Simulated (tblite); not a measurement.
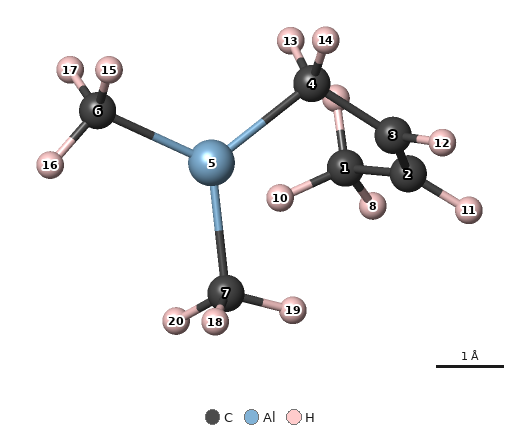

*The starting structure (ball-and-stick view, seen at a tilt; atoms are numbered from 1 in the order of the input). Sticks mark near contacts.*

Geometry relaxation, with input and output: C6H13Al

The run: geometry relaxation of C6H13Al. Method and program: GFN2-xTB geometry optimisation, gas phase (tblite 0.8.0).

## The input
```
{"job": {"xc": "GFN2-xTB", "basis": "xTB", "kind": "relax"}, "charge": 0, "multiplicity": 1}
C      2.484200     0.081300     0.833000
C      2.125300     0.869900    -0.410600
C      1.157300     0.514400    -1.248100
C      0.258500    -0.674600    -1.077300
Al    -1.255100    -0.286100     0.184300
C     -2.646800    -1.668300     0.516500
C     -1.352600     1.474800     1.105800
H      3.321800     0.584600     1.367900
H      2.795700    -0.947800     0.562300
H      1.600400     0.040400     1.524300
H      2.708300     1.754800    -0.621100
H      0.975700     1.139900    -2.121900
H      0.830800    -1.561700    -0.708400
H     -0.193100    -0.941700    -2.049400
H     -3.152000    -1.916000    -0.431500
H     -3.388700    -1.271700     1.253100
H     -2.160500    -2.571400     0.943300
H     -2.303600     1.973000     0.839900
H     -0.496100     2.108600     0.810700
H     -1.314400     1.308700     2.212200
```

The first line tells a small driver script what to run in tblite; the rest is the geometry in Å.

Machine: 1 CPU thread, shared host.

Run as:
```bash
OMP_NUM_THREADS=1 python <driver script> task.json out
```

## Log
```
step      E/eV     max force
  0    -556.85616    0.844
  1    -556.92519    0.510
  2    -556.97549    0.480
  3    -556.98677    0.358
  4    -556.99419    0.178
  5    -556.99857    0.166
  6    -557.00244    0.179
  7    -557.00708    0.169
  8    -557.01084    0.184
  9    -557.01365    0.131
 10    -557.01530    0.086
 11    -557.01630    0.085
 12    -557.01700    0.065
 13    -557.01757    0.061
 14    -557.01802    0.060
 15    -557.01846    0.054
 16    -557.01907    0.076
 17    -557.02002    0.096
 18    -557.02133    0.105
 19    -557.02285    0.100
 20    -557.02444    0.120
 21    -557.02600    0.127
 22    -557.02734    0.097
 23    -557.02820    0.063
 24    -557.02865    0.061
 25    -557.02900    0.059
 26    -557.02944    0.054
 27    -557.02995    0.063
 28    -557.03048    0.066
 29    -557.03104    0.056
 30    -557.03179    0.086
 31    -557.03287    0.110
 32    -557.03419    0.099
 33    -557.03544    0.084
 34    -557.03643    0.088
 35    -557.03734    0.099
 36    -557.03835    0.098
 37    -557.03937    0.078
 38    -557.04024    0.101
 39    -557.04090    0.084
 40    -557.04144    0.061
 41    -557.04192    0.063
 42    -557.04246    0.091
 43    -557.04314    0.100
 44    -557.04432    0.068
 45    -557.04497    0.059
 46    -557.04572    0.057
 47    -557.04622    0.059
 48    -557.04673    0.058
 49    -557.04712    0.053
 50    -557.04742    0.044
 51    -557.04769    0.042
 52    -557.04807    0.047
 53    -557.04862    0.073
 54    -557.04928    0.067
 55    -557.04994    0.086
 56    -557.05053    0.058
 57    -557.05123    0.054
 58    -557.05174    0.056
 59    -557.05218    0.054
 60    -557.05255    0.058
 61    -557.05299    0.061
 62    -557.05345    0.053
 63    -557.05383    0.054
 64    -557.05412    0.062
 65    -557.05437    0.055
 66    -557.05461    0.036
 67    -557.05478    0.024
 68    -557.05487    0.024
 69    -557.05492    0.024
 70    -557.05499    0.021
 71    -557.05508    0.025
 72    -557.05520    0.031
 73    -557.05532    0.027
 74    -557.05544    0.026
 75    -557.05558    0.033
 76    -557.05575    0.037
 77    -557.05595    0.040
 78    -557.05616    0.030
 79    -557.05636    0.033
 80    -557.05657    0.034
 81    -557.05684    0.047
 82    -557.05716    0.046
 83    -557.05747    0.039
 84    -557.05775    0.033
 85    -557.05799    0.037
 86    -557.05825    0.041
 87    -557.05858    0.043
 88    -557.05899    0.048
 89    -557.05942    0.047
 90    -557.05978    0.044
 91    -557.06005    0.040
 92    -557.06026    0.035
 93    -557.06042    0.037
 94    -557.06054    0.026
 95    -557.06063    0.027
 96    -557.06077    0.034
 97    -557.06099    0.061
 98    -557.06135    0.082
 99    -557.06182    0.076
100    -557.06229    0.051
101    -557.06270    0.051
102    -557.06315    0.076
103    -557.06382    0.115
104    -557.06470    0.132
105    -557.06563    0.101
106    -557.06673    0.078
107    -557.06782    0.076
108    -557.06916    0.111
109    -557.07038    0.093
110    -557.07138    0.068
111    -557.07179    0.082
112    -557.07239    0.070
113    -557.07287    0.062
114    -557.07389    0.057
115    -557.07447    0.060
116    -557.07495    0.052
117    -557.07545    0.050
118    -557.07602    0.059
119    -557.07658    0.052
120    -557.07706    0.043
121    -557.07743    0.047
122    -557.07768    0.037
123    -557.07792    0.031
124    -557.07811    0.034
125    -557.07826    0.026
126    -557.07838    0.028
127    -557.07853    0.033
128    -557.07870    0.034
129    -557.07888    0.041
130    -557.07910    0.038
131    -557.07938    0.040
132    -557.07970    0.045
133    -557.07998    0.039
134    -557.08018    0.032
135    -557.08031    0.023
136    -557.08042    0.030
137    -557.08056    0.032
138    -557.08069    0.030
139    -557.08081    0.032
140    -557.08090    0.021
141    -557.08096    0.017
142    -557.08101    0.017
143    -557.08105    0.014
144    -557.08107    0.013
145    -557.08109    0.010
146    -557.08111    0.009
147    -557.08113    0.008
148    -557.08114    0.007
149    -557.08115    0.009
150    -557.08117    0.013
151    -557.08119    0.014
152    -557.08121    0.014
153    -557.08125    0.016
154    -557.08129    0.018
155    -557.08135    0.019
156    -557.08142    0.017
157    -557.08148    0.015
158    -557.08153    0.019
159    -557.08158    0.017
160    -557.08162    0.013
161    -557.08166    0.016
162    -557.08170    0.014
163    -557.08173    0.017
164    -557.08176    0.014
165    -557.08179    0.015
166    -557.08182    0.014
167    -557.08185    0.014
168    -557.08187    0.011
169    -557.08189    0.008
170    -557.08190    0.006
171    -557.08191    0.007
172    -557.08191    0.006
173    -557.08192    0.004
174    -557.08192    0.003
175    -557.08192    0.003
```

## Trajectory as extended XYZ (Å, eV, eV/Å), 11 of the 12 frames kept, from step=0 to step=175
```
20
Properties=species:S:1:pos:R:3:forces:R:3 step=0 energy=-556.85616
C     2.4842    0.0813    0.8330    0.0610   0.4060   0.1400
C     2.1253    0.8699   -0.4106    0.1360  -0.3800   0.4070
C     1.1573    0.5144   -1.2481   -0.2790  -0.2670  -0.1400
C     0.2585   -0.6746   -1.0773    0.3940  -0.0770  -0.1400
Al   -1.2551   -0.2861    0.1843    0.0930   0.1470   0.3030
C    -2.6468   -1.6683    0.5165    0.1480   0.2590   0.2500
C    -1.3526    1.4748    1.1058    0.0930  -0.2610   0.1700
H     3.3218    0.5846    1.3679   -0.6080  -0.4620  -0.3410
H     2.7957   -0.9478    0.5623   -0.2460   0.5580   0.2730
H     1.6004    0.0404    1.5243    0.6200  -0.1400  -0.5560
H     2.7083    1.7548   -0.6211    0.0450  -0.0170   0.0680
H     0.9757    1.1399   -2.1219   -0.0440  -0.1440   0.1680
H     0.8308   -1.5617   -0.7084   -0.2780   0.4760  -0.2890
H    -0.1931   -0.9417   -2.0494    0.2530  -0.0700   0.1410
H    -3.1520   -1.9160   -0.4315   -0.0480  -0.2380   0.4790
H    -3.3887   -1.2717    1.2531    0.3470  -0.4780  -0.5330
H    -2.1605   -2.5714    0.9433   -0.5550   0.2620  -0.2800
H    -2.3036    1.9730    0.8399    0.4490   0.0540   0.3480
H    -0.4961    2.1086    0.8107   -0.4470  -0.0270   0.2440
H    -1.3144    1.3087    2.2122   -0.1360   0.3990  -0.7150
20
Properties=species:S:1:pos:R:3:forces:R:3 step=15 energy=-557.01846
C     2.4706    0.0880    0.8172   -0.0100  -0.0130   0.0140
C     2.1304    0.8549   -0.4213    0.0280   0.0020   0.0350
C     1.1590    0.5030   -1.2589   -0.0120   0.0380   0.0070
C     0.2744   -0.6790   -1.0923    0.0380   0.0130  -0.0320
Al   -1.2245   -0.2813    0.2130    0.0240   0.0080   0.0400
C    -2.6226   -1.6763    0.5102    0.0090   0.0070   0.0020
C    -1.3419    1.4883    1.1238    0.0050   0.0120   0.0050
H     3.2753    0.5680    1.3680   -0.0220   0.0090   0.0090
H     2.7808   -0.9308    0.5800   -0.0120   0.0050  -0.0130
H     1.5906    0.0175    1.4683   -0.0340  -0.0280  -0.0320
H     2.7147    1.7437   -0.6150   -0.0020  -0.0120  -0.0200
H     0.9625    1.1337   -2.1171   -0.0100  -0.0130  -0.0270
H     0.8501   -1.5408   -0.7308   -0.0060   0.0050   0.0380
H    -0.1358   -0.9696   -2.0665   -0.0370  -0.0170  -0.0020
H    -3.1673   -1.9617   -0.3964    0.0260   0.0120   0.0010
H    -3.3723   -1.3098    1.2209    0.0030  -0.0020  -0.0030
H    -2.2277   -2.6079    0.9296    0.0120   0.0100  -0.0100
H    -2.2729    2.0130    0.8822    0.0030  -0.0160   0.0040
H    -0.5229    2.1632    0.8548    0.0090  -0.0140  -0.0140
H    -1.3258    1.3945    2.2153   -0.0110  -0.0040  -0.0010
20
Properties=species:S:1:pos:R:3:forces:R:3 step=31 energy=-557.03287
C     2.3967    0.0727    0.7990    0.0110  -0.0080   0.0760
C     2.1267    0.8531   -0.4440   -0.0160   0.0030   0.0340
C     1.1645    0.5048   -1.2926   -0.0550  -0.0770  -0.0310
C     0.2827   -0.6694   -1.0861   -0.0790  -0.0760   0.0050
Al   -1.1718   -0.2649    0.2688   -0.0010  -0.0180  -0.0170
C    -2.5676   -1.6683    0.5249   -0.0120  -0.0120   0.0150
C    -1.3160    1.5080    1.1584    0.0140   0.0350   0.0250
H     3.1111    0.5814    1.4398    0.0100  -0.0020   0.0160
H     2.7885   -0.9173    0.5591    0.0070  -0.0030   0.0410
H     1.4593   -0.0720    1.3568   -0.0070  -0.0190  -0.0220
H     2.7407    1.7218   -0.6204    0.0180   0.0580  -0.0560
H     0.9699    1.1066   -2.1704    0.0390   0.0300  -0.0170
H     0.8542   -1.5312   -0.7132    0.0130   0.0470  -0.0290
H    -0.1667   -0.9867   -2.0339   -0.0040   0.0330  -0.0220
H    -3.0706   -1.9196   -0.4163    0.0140  -0.0120   0.0180
H    -3.3520   -1.3353    1.2154    0.0460  -0.0090  -0.0190
H    -2.1817   -2.6139    0.9222   -0.0080   0.0290  -0.0140
H    -2.2512    2.0086    0.8841   -0.0010  -0.0010   0.0170
H    -0.5045    2.1880    0.8810    0.0190   0.0060  -0.0010
H    -1.3172    1.4444    2.2524   -0.0090  -0.0040  -0.0190
20
Properties=species:S:1:pos:R:3:forces:R:3 step=47 energy=-557.04622
C     2.3086    0.0770    0.8325   -0.0140   0.0040   0.0180
C     2.0928    0.8186   -0.4463    0.0160  -0.0190   0.0010
C     1.1654    0.4660   -1.3336   -0.0180  -0.0100  -0.0060
C     0.2382   -0.6764   -1.1479   -0.0070   0.0050   0.0130
Al   -1.1341   -0.2333    0.2786    0.0300  -0.0090  -0.0330
C    -2.4951   -1.6621    0.5406   -0.0340  -0.0260   0.0230
C    -1.2645    1.5364    1.1843    0.0130   0.0060   0.0030
H     2.8852    0.6691    1.5385    0.0250  -0.0060  -0.0100
H     2.8335   -0.8648    0.6608   -0.0090   0.0160   0.0090
H     1.3392   -0.1706    1.2932   -0.0370   0.0110  -0.0440
H     2.7363    1.6649   -0.6387    0.0020   0.0140   0.0180
H     1.0382    1.0600   -2.2301    0.0140  -0.0030  -0.0050
H     0.7889   -1.5705   -0.8224   -0.0320   0.0300  -0.0180
H    -0.2529   -0.9356   -2.0933    0.0440   0.0200   0.0220
H    -2.9811   -1.9229   -0.4061   -0.0060  -0.0110  -0.0060
H    -3.2930   -1.3636    1.2272   -0.0120   0.0100   0.0190
H    -2.0824   -2.5975    0.9310    0.0140  -0.0090   0.0100
H    -2.1991    2.0393    0.9102    0.0070  -0.0020   0.0190
H    -0.4525    2.2245    0.9293    0.0160  -0.0110  -0.0160
H    -1.2769    1.4522    2.2771   -0.0120  -0.0090  -0.0160
20
Properties=species:S:1:pos:R:3:forces:R:3 step=63 energy=-557.05383
C     2.2329    0.0914    0.8557   -0.0080  -0.0010  -0.0340
C     2.0975    0.8076   -0.4478   -0.0220   0.0130  -0.0220
C     1.1946    0.4692   -1.3658   -0.0370   0.0280   0.0270
C     0.2178   -0.6363   -1.2050    0.0030  -0.0020  -0.0040
Al   -1.1411   -0.2355    0.2462    0.0130   0.0180   0.0260
C    -2.4727   -1.6843    0.5756    0.0100   0.0030  -0.0070
C    -1.2276    1.5243    1.1782   -0.0040  -0.0060  -0.0070
H     2.7436    0.7068    1.5926   -0.0040  -0.0190  -0.0110
H     2.7874   -0.8412    0.7409    0.0100  -0.0040   0.0030
H     1.2331   -0.1710    1.2357   -0.0160   0.0140   0.0210
H     2.7685    1.6359   -0.6284    0.0120  -0.0180   0.0240
H     1.1229    1.0545   -2.2749    0.0230  -0.0190   0.0130
H     0.7261   -1.5569   -0.8853    0.0240  -0.0060  -0.0140
H    -0.2568   -0.8638   -2.1649   -0.0080  -0.0020  -0.0050
H    -2.9763   -1.9810   -0.3514   -0.0060  -0.0100   0.0010
H    -3.2583   -1.3773    1.2736    0.0020   0.0170   0.0000
H    -2.0360   -2.6010    0.9849    0.0160  -0.0020   0.0020
H    -2.1445    2.0708    0.9328    0.0070   0.0040   0.0000
H    -0.3897    2.1816    0.9234   -0.0120  -0.0040  -0.0070
H    -1.2268    1.4167    2.2689   -0.0020  -0.0040  -0.0060
20
Properties=species:S:1:pos:R:3:forces:R:3 step=95 energy=-557.06063
C     2.1426    0.0387    0.8654    0.0040  -0.0050  -0.0040
C     2.0666    0.8097   -0.4097    0.0160  -0.0100  -0.0020
C     1.1999    0.5035   -1.3733    0.0120   0.0090   0.0130
C     0.2259   -0.6103   -1.2730   -0.0040   0.0180  -0.0030
Al   -1.0872   -0.2341    0.2281   -0.0080  -0.0160  -0.0060
C    -2.3855   -1.6904    0.6416    0.0100   0.0060  -0.0060
C    -1.2184    1.5375    1.1291   -0.0130  -0.0020  -0.0070
H     2.7231    0.5657    1.6179    0.0020   0.0020  -0.0030
H     2.5877   -0.9453    0.7108    0.0090  -0.0030  -0.0040
H     1.1230   -0.1303    1.2551   -0.0040  -0.0130  -0.0040
H     2.7499    1.6385   -0.5286   -0.0030  -0.0050   0.0050
H     1.1693    1.1094   -2.2705    0.0010   0.0020   0.0160
H     0.7384   -1.5454   -1.0037   -0.0050   0.0070   0.0030
H    -0.2501   -0.7843   -2.2425   -0.0170  -0.0130  -0.0010
H    -2.8920   -2.0462   -0.2629    0.0010  -0.0080   0.0110
H    -3.1687   -1.3361    1.3205    0.0030  -0.0080  -0.0050
H    -1.9469   -2.5777    1.1090    0.0080   0.0090   0.0010
H    -2.1585    2.0414    0.8822   -0.0090   0.0250  -0.0010
H    -0.4113    2.2293    0.8689   -0.0050   0.0000  -0.0080
H    -1.2130    1.4372    2.2205    0.0000   0.0050   0.0060
20
Properties=species:S:1:pos:R:3:forces:R:3 step=111 energy=-557.07179
C     2.0263   -0.1459    0.8726   -0.0030  -0.0150   0.0160
C     2.0412    0.7426   -0.3263    0.0200  -0.0280   0.0190
C     1.2044    0.5698   -1.3496    0.0160  -0.0380   0.0230
C     0.1720   -0.4932   -1.3848   -0.0250  -0.0080   0.0210
Al   -1.1006   -0.1508    0.1625    0.0250   0.0010   0.0080
C    -2.1749   -1.7171    0.7669   -0.0080  -0.0210   0.0020
C    -1.2942    1.6537    0.9960    0.0090  -0.0040   0.0140
H     2.6091    0.2646    1.6954   -0.0300   0.0180  -0.0740
H     2.4129   -1.1413    0.6430   -0.0220   0.0350  -0.0190
H     0.9824   -0.2838    1.2146    0.0020   0.0010  -0.0030
H     2.7623    1.5469   -0.3323    0.0130  -0.0010  -0.0220
H     1.2423    1.2498   -2.1918    0.0160   0.0170   0.0410
H     0.6165   -1.4742   -1.1555    0.0040   0.0250   0.0010
H    -0.2645   -0.5762   -2.3841   -0.0020   0.0340   0.0230
H    -2.6256   -2.2596   -0.0731    0.0170   0.0190   0.0330
H    -3.0000   -1.3830    1.4043   -0.0300  -0.0190   0.0030
H    -1.6229   -2.4653    1.3478    0.0000   0.0460  -0.0360
H    -2.2477    2.1522    0.7924    0.0020  -0.0460  -0.0380
H    -0.5070    2.3548    0.6985   -0.0030  -0.0190  -0.0150
H    -1.2371    1.5665    2.0885    0.0020   0.0040   0.0030
20
Properties=species:S:1:pos:R:3:forces:R:3 step=127 energy=-557.07853
C     1.9817   -0.2341    0.8672   -0.0020   0.0000   0.0120
C     2.0436    0.7046   -0.2880    0.0020  -0.0030   0.0070
C     1.2087    0.6051   -1.3215   -0.0010  -0.0150  -0.0050
C     0.1504   -0.4289   -1.4110   -0.0050  -0.0150  -0.0020
Al   -1.0998   -0.1295    0.1594    0.0170  -0.0040   0.0010
C    -2.0980   -1.7183    0.8260    0.0040  -0.0320   0.0060
C    -1.3230    1.6888    0.9388   -0.0080   0.0000   0.0040
H     2.5832    0.1132    1.7029    0.0050   0.0010  -0.0060
H     2.3133   -1.2365    0.5910   -0.0050   0.0090   0.0000
H     0.9308   -0.3296    1.2034    0.0020  -0.0060   0.0100
H     2.7876    1.4864   -0.2515    0.0200   0.0040  -0.0140
H     1.2732    1.3261   -2.1259    0.0030   0.0110  -0.0090
H     0.5781   -1.4275   -1.2324   -0.0110   0.0020  -0.0100
H    -0.2864   -0.4480   -2.4131    0.0050   0.0180   0.0170
H    -2.4911   -2.3443    0.0171    0.0000   0.0170   0.0120
H    -2.9521   -1.4313    1.4483    0.0040  -0.0040  -0.0170
H    -1.4782   -2.3798    1.4426   -0.0130  -0.0060  -0.0010
H    -2.2971    2.1291    0.7012    0.0020   0.0130   0.0020
H    -0.5643    2.4006    0.5967   -0.0170  -0.0060   0.0060
H    -1.2655    1.6648    2.0337   -0.0020   0.0150  -0.0120
20
Properties=species:S:1:pos:R:3:forces:R:3 step=143 energy=-557.08105
C     1.9976   -0.2549    0.8684   -0.0060   0.0060   0.0000
C     2.0639    0.6889   -0.2824    0.0050  -0.0060  -0.0120
C     1.2177    0.6120   -1.3084   -0.0100   0.0010   0.0010
C     0.1386   -0.4014   -1.3989    0.0060  -0.0020  -0.0080
Al   -1.0985   -0.1305    0.1864    0.0010   0.0060  -0.0010
C    -2.0778   -1.7364    0.8443    0.0010   0.0010  -0.0010
C    -1.3564    1.7021    0.9234   -0.0020  -0.0030   0.0010
H     2.6211    0.0743    1.6949    0.0060  -0.0030   0.0080
H     2.3006   -1.2625    0.5805    0.0020  -0.0050  -0.0010
H     0.9508   -0.3296    1.2221   -0.0070   0.0030   0.0020
H     2.8263    1.4536   -0.2523    0.0040   0.0020  -0.0040
H     1.2883    1.3393   -2.1071    0.0060  -0.0010  -0.0020
H     0.5535   -1.4124   -1.2680   -0.0050   0.0020   0.0100
H    -0.3207   -0.3781   -2.3909    0.0020   0.0030   0.0040
H    -2.4485   -2.3579    0.0218   -0.0010   0.0010   0.0000
H    -2.9501   -1.4559    1.4437    0.0000  -0.0040  -0.0020
H    -1.4726   -2.3988    1.4729    0.0030   0.0010   0.0010
H    -2.3334    2.1244    0.6649   -0.0020   0.0000  -0.0020
H    -0.6047    2.4069    0.5521   -0.0040   0.0000   0.0060
H    -1.3011    1.7274    2.0176    0.0030  -0.0010  -0.0010
20
Properties=species:S:1:pos:R:3:forces:R:3 step=159 energy=-557.08158
C     1.9990   -0.2505    0.8689   -0.0050  -0.0020  -0.0020
C     2.0774    0.6774   -0.2943    0.0010   0.0000   0.0060
C     1.2249    0.6048   -1.3154    0.0050  -0.0050  -0.0050
C     0.1333   -0.3950   -1.3945   -0.0010   0.0030   0.0040
Al   -1.1006   -0.1194    0.1908   -0.0120  -0.0040   0.0110
C    -2.0708   -1.7367    0.8360    0.0030   0.0080   0.0010
C    -1.3688    1.7076    0.9369   -0.0010  -0.0070  -0.0050
H     2.6272    0.0820    1.6909   -0.0070  -0.0070   0.0000
H     2.2893   -1.2660    0.5953    0.0050  -0.0010  -0.0040
H     0.9508   -0.3084    1.2225    0.0040   0.0090   0.0040
H     2.8528    1.4294   -0.2749   -0.0040   0.0050  -0.0050
H     1.3034    1.3237   -2.1210    0.0070  -0.0010  -0.0050
H     0.5350   -1.4095   -1.2490    0.0040  -0.0030  -0.0070
H    -0.3266   -0.3779   -2.3862    0.0040   0.0010   0.0020
H    -2.4337   -2.3545    0.0068    0.0010   0.0010   0.0050
H    -2.9472   -1.4686    1.4348   -0.0030  -0.0040  -0.0010
H    -1.4621   -2.3989    1.4615    0.0010   0.0000  -0.0030
H    -2.3485    2.1210    0.6743   -0.0020   0.0080   0.0020
H    -0.6217    2.4195    0.5700   -0.0020   0.0020   0.0040
H    -1.3182    1.7308    2.0313    0.0010  -0.0040  -0.0010
20
Properties=species:S:1:pos:R:3:forces:R:3 step=175 energy=-557.08192
C     1.9879   -0.2552    0.8701   -0.0010  -0.0010   0.0010
C     2.0842    0.6678   -0.2954    0.0010  -0.0020   0.0000
C     1.2359    0.6007   -1.3202    0.0010   0.0000   0.0000
C     0.1314   -0.3854   -1.3981    0.0010   0.0000  -0.0010
Al   -1.1031   -0.1105    0.1881    0.0000  -0.0010   0.0020
C    -2.0546   -1.7356    0.8409    0.0010  -0.0020   0.0000
C    -1.3835    1.7140    0.9356    0.0000   0.0010   0.0000
H     2.6268    0.0616    1.6900    0.0000  -0.0020  -0.0020
H     2.2514   -1.2779    0.5958    0.0000   0.0020   0.0020
H     0.9402   -0.2856    1.2286    0.0000   0.0000   0.0000
H     2.8686    1.4103   -0.2764   -0.0010   0.0010  -0.0010
H     1.3293    1.3127   -2.1304   -0.0010   0.0010   0.0000
H     0.5231   -1.4052   -1.2590   -0.0010   0.0010   0.0020
H    -0.3293   -0.3598   -2.3893    0.0000   0.0000   0.0000
H    -2.4075   -2.3625    0.0144    0.0000   0.0020   0.0010
H    -2.9356   -1.4804    1.4387    0.0030   0.0000  -0.0010
H    -1.4350   -2.3861    1.4683   -0.0020   0.0020  -0.0010
H    -2.3651    2.1267    0.6788    0.0010   0.0000   0.0000
H    -0.6398    2.4323    0.5741    0.0000  -0.0020  -0.0010
H    -1.3305    1.7286    2.0303   -0.0010  -0.0010   0.0000
```

## Summary

- outcome: converged
- total energy: −557.0819 eV
- wall time: 2.2 s
- peak memory: 0.2 GiB

Hardware used: one thread of Intel Xeon Platinum 8175M. The machine was shared with other jobs.
